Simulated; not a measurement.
## Electronic structure of H$_{2}$O$_{3}$Si···CH$_{4}$ in real space

The calculation's input:

```
crystal:
  periodic: [false, false, false]
  atoms:
    - { symbol: Si, position_ang: [-0.868729, -1.085295, 0.297875] }
    - { symbol: C, position_ang: [1.179672, 1.01632, -0.895836] }
    - { symbol: O, position_ang: [-0.154317, -1.989381, -0.697889] }
    - { symbol: H, position_ang: [0.934438, -0.027037, -1.082886] }
    - { symbol: O, position_ang: [-2.122084, -0.08978, 0.007282] }
    - { symbol: O, position_ang: [-0.532263, -0.911151, 1.892169] }
    - { symbol: H, position_ang: [0.974953, 1.286415, 0.152206] }
    - { symbol: H, position_ang: [0.587233, 1.662828, -1.555982] }
    - { symbol: H, position_ang: [2.249425, 1.174315, -1.088722] }
    - { symbol: H, position_ang: [-2.45483, 0.406734, 0.762348] }
    - { symbol: H, position_ang: [0.206402, -1.44397, 2.209434] }
basis:
  gaussian: { orbitals: def2-SVP }
hamiltonian:
  xc: pbe0
  dispersion: d4
relax:
  f_tol: 0.03
  max_steps: 50
output:
  orbitals: {}
```

Run with:

```sh
dft run input.yaml --threads 2 --pin off --max-ram 3072MiB --backend cpu --events-out ev --progress --plain --runs-dir out
```

The fields are those of the relaxed geometry.

These are results of an electronic-structure code, RKS PBE0-D4/def2-SVP, not measurements.

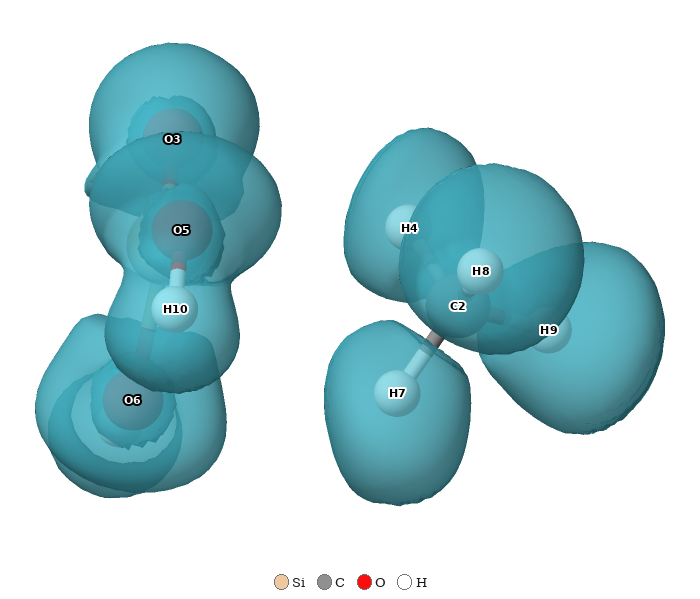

Figure 1. Isosurface of the ELF at 0.75 (cyan), seen from one side. Only the valence region is drawn (cores and ρ < 0.01 e/Å³ removed).

### What do the ELF domains correspond to?

The ELF exceeds this value in four regions around hydrogen nuclei, one region wrapped around O (its lone pairs, merged into a ring or cap) and two joined regions spread over several atoms (H, O), in which their bonds and any lone pairs are merged. Along the contacts the grid gives the following. Si1···H4 (2.55 Å): the ELF dips to about 0.05 between them. Si–O (1.52 Å): the ELF peaks at about 0.80 between the atoms; a shared but strongly polarised pair.

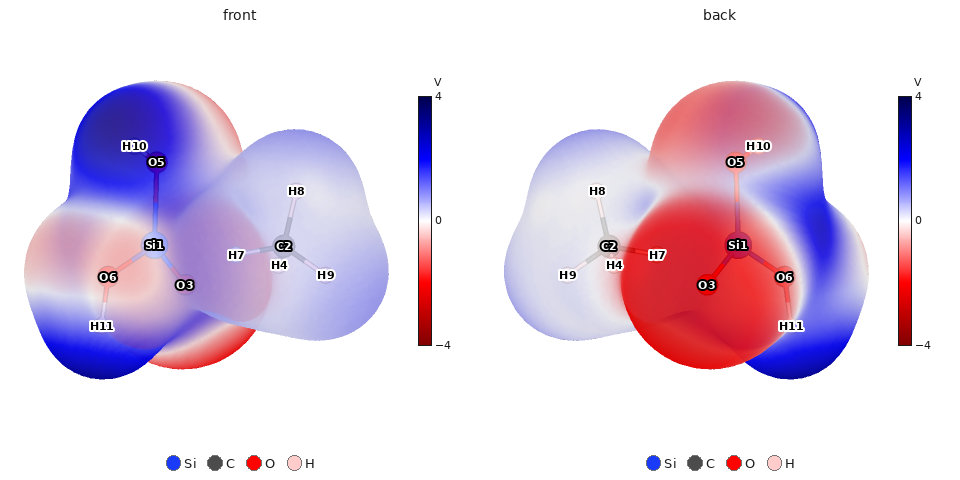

Figure 2. The molecular electrostatic potential painted on the density surface at 0.002 e/bohr³, seen from the front and from behind; red is negative and blue positive.

### Describe the electrostatic potential map.

The most negative region (about −2.4 V) lies over O3, the most positive (about +3.1 V) over H10 and H11. O3 is a likely acceptor of a hydrogen bond.

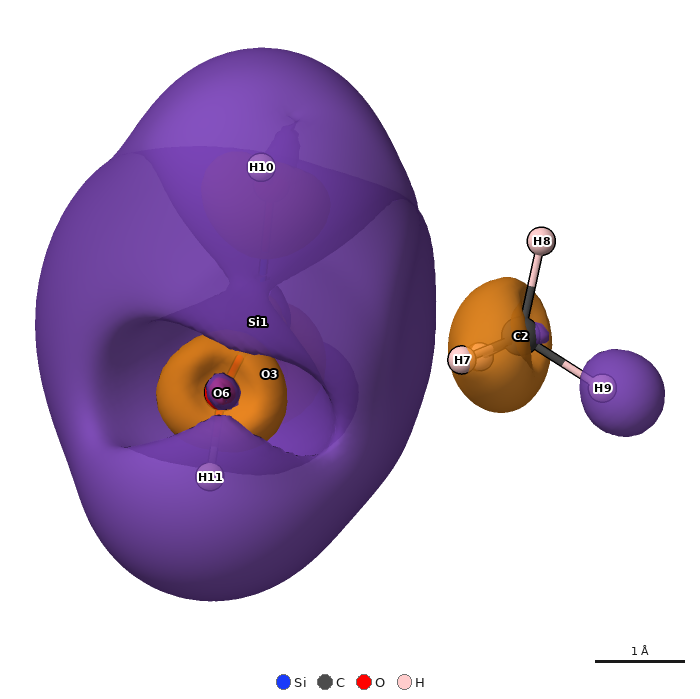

Figure 3. The LUMO at ±0.06 Å⁻³ᐟ² (orange and purple are the two phases), seen across its widest extent.

### Where does this orbital lie, and at what energy?

Its weight (Hirshfeld) is mainly on Si1 (about 45 %), O3 (about 10 %), O6 (about 10 %), O5 (about 10 %), H11 (about 10 %) and H10 (about 10 %). Its energy is −0.42 eV.

Timing: the PBE0-D4/def2-SVP relaxation behind this (11 atoms in its input) took 24 s of wall time on 2 threads of Arm Neoverse V1, with a peak memory of 0.22 GiB. The host was shared, so the time is rough. The program was a development build.
